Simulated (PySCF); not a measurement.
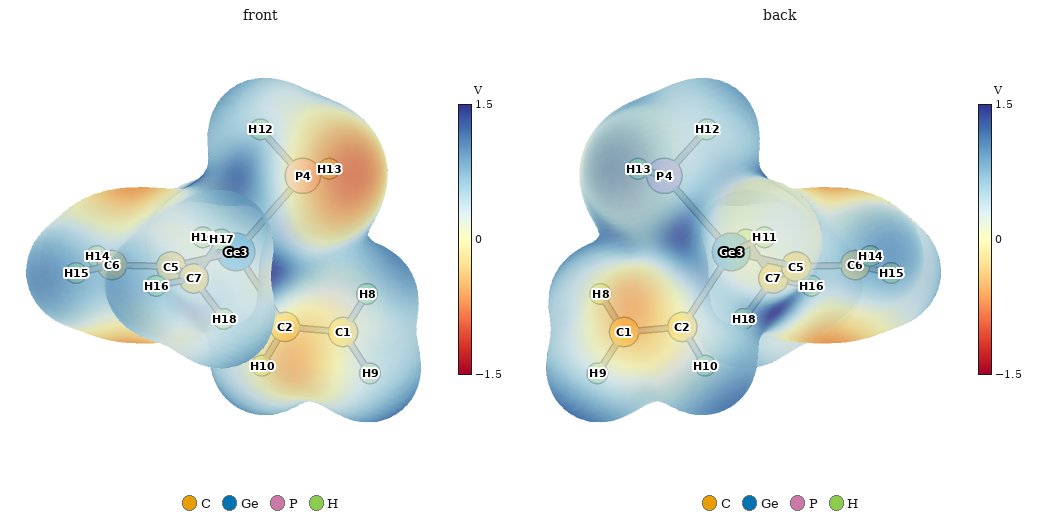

The picture shows: C$_{5}$H$_{11}$GeP. The electrostatic potential painted on the density surface at 0.004 e/bohr³, seen from the front and from behind; the colour scale runs from red (negative) to blue (positive).

Geometry: GFN2-xTB.

The calculation used CAM-B3LYP/def2-SVPD, SCF density, gas phase (PySCF).

```yaml
atoms:
  - { symbol: C, position_ang: [-2.6610, -0.7578, -0.6631] }
  - { symbol: C, position_ang: [-1.7952, -0.8729, 0.3290] }
  - { symbol: Ge, position_ang: [-0.3963, 0.4592, 0.6894] }
  - { symbol: P, position_ang: [-0.8025, 2.2826, -0.6866] }
  - { symbol: C, position_ang: [1.3924, -0.2907, 0.3025] }
  - { symbol: C, position_ang: [2.2834, -0.4909, 1.2595] }
  - { symbol: C, position_ang: [1.6600, -0.5926, -1.1357] }
  - { symbol: H, position_ang: [-2.6427, 0.1013, -1.3199] }
  - { symbol: H, position_ang: [-3.4234, -1.4954, -0.8683] }
  - { symbol: H, position_ang: [-1.8327, -1.7418, 0.9730] }
  - { symbol: H, position_ang: [-0.4254, 0.7628, 2.1899] }
  - { symbol: H, position_ang: [0.0642, 3.0988, 0.0246] }
  - { symbol: H, position_ang: [-1.8959, 2.6894, 0.0646] }
  - { symbol: H, position_ang: [2.0640, -0.2571, 2.2895] }
  - { symbol: H, position_ang: [3.2638, -0.8997, 1.0600] }
  - { symbol: H, position_ang: [2.6605, -0.9947, -1.2852] }
  - { symbol: H, position_ang: [1.5499, 0.3175, -1.7284] }
  - { symbol: H, position_ang: [0.9282, -1.3117, -1.5063] }
```

> Which sites attract a positive test charge, and which a negative one?

A positive charge is drawn to the negative regions and a negative charge to the positive ones. The most negative region (about −0.8 V, or −18 kcal/mol for a unit charge) lies over P4, the most positive (about +1.4 V, or +32 kcal/mol for a unit charge) over Ge3.

> How polar is the molecule by this calculation?

Its dipole moment is 0.47 D.

Time and hardware: the TDDFT CAM-B3LYP/def2-SVPD run behind this (18 atoms in its input) took 1.8 min of wall time on one thread of Arm Neoverse V1, with a peak memory of 1.2 GiB. The host was shared with other jobs.
